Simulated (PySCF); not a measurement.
C$_{5}$H$_{5}$FSi (SMILES C#CC=C=C[SiH2]F)

```tsv
atom	x (Å)	y (Å)	z (Å)
C	3.3755	-0.4717	-0.4634
C	2.3922	0.2166	-0.4406
C	1.2421	1.0357	-0.4162
C	0.1561	0.7058	0.2303
C	-0.9362	0.3448	0.8226
Si	-2.3235	-0.6399	0.0159
F	-3.4132	-0.8286	1.1894
H	4.2349	-1.0722	-0.4870
H	1.3080	1.9766	-0.9500
H	-1.0886	0.6147	1.8615
H	-3.0173	0.1050	-1.0251
H	-1.9288	-1.9875	-0.3635
```

Geometry: GFN2-xTB.

Computed with PBE0/pcSseg-1, SCF density, gas phase, non-relativistic in PySCF 2.14.0.

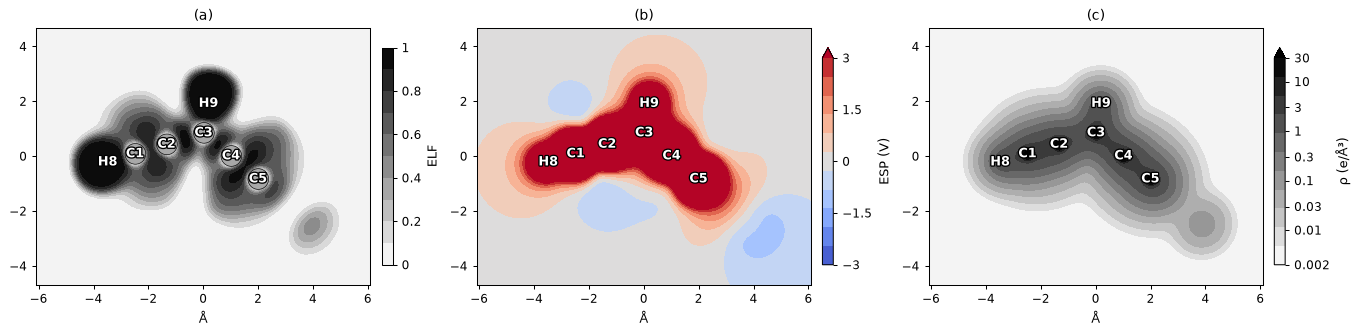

Figure 1. (a) ELF; (b) molecular electrostatic potential; (c) electron density on the plane of atoms C4, C3 and H9. Grey discs cover the atomic cores in the ELF map.

Question: Interpret the plot.

Answer:
- The section cuts through C and H sites.
- C–C (1.20 Å): the density is about 2.7 e/Å³ at the midpoint; the ELF peaks at about 0.85 between the atoms: a multiple bond.
- C–H (1.05 Å): the density is about 2.1 e/Å³ at the midpoint; the ELF climbs to about 1 towards the hydrogen, as it does in any bond to H (an ordinary covalent bond to hydrogen).
- C–C (1.29 Å): the density is about 2.4 e/Å³ at the midpoint; the ELF peaks at about 0.90 between the atoms; a short, multiple covalent bond.
- In this plane, outside the dense part of the molecule, the potential is most negative (−1.0 V) near F7, which lies off the plane.

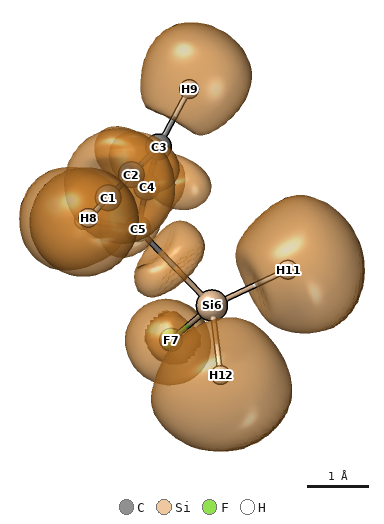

Figure 2. Isosurface of the electron localisation function at 0.8 (orange), seen at an oblique angle. Only the valence region is drawn (cores and ρ < 0.01 e/Å³ removed).

Question: Where are the electrons localised?

Answer: The ELF exceeds this value in four regions between bonded C–C atoms (shared pairs), one region between bonded C–Si atoms (shared pairs), five regions around hydrogen nuclei and one region wrapped around F (its lone pairs, merged into a ring or cap).


 Si–F (1.61 Å): the ELF peaks at about 0.85 in the valence shell of F, 0.5 Å from its nucleus, and is about 0.50 at the midpoint.

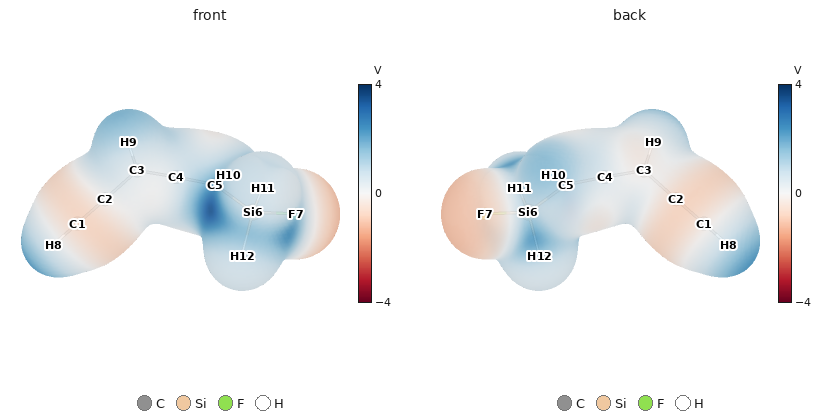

Figure 3. The electrostatic potential painted on the density surface at 0.004 e/bohr³, seen from the front and from behind; red is negative and blue positive.

Question: Which sites attract a positive test charge, and which a negative one?

Answer: A positive charge is drawn to the negative regions and a negative charge to the positive ones. The most negative region (about −1.1 V, or −25 kcal/mol for a unit charge) lies over F7, the most positive (about +2.9 V, or +67 kcal/mol for a unit charge) over Si6.

Question: How polar is the molecule by this calculation?

Answer: Its dipole moment is 1.27 D.

Run time: the PBE0/pcSseg-1 NMR shielding run behind this (12 atoms in its input) needed 34 s on one thread of Arm Neoverse N1, with a peak memory of 0.71 GiB. The host was shared with other jobs.
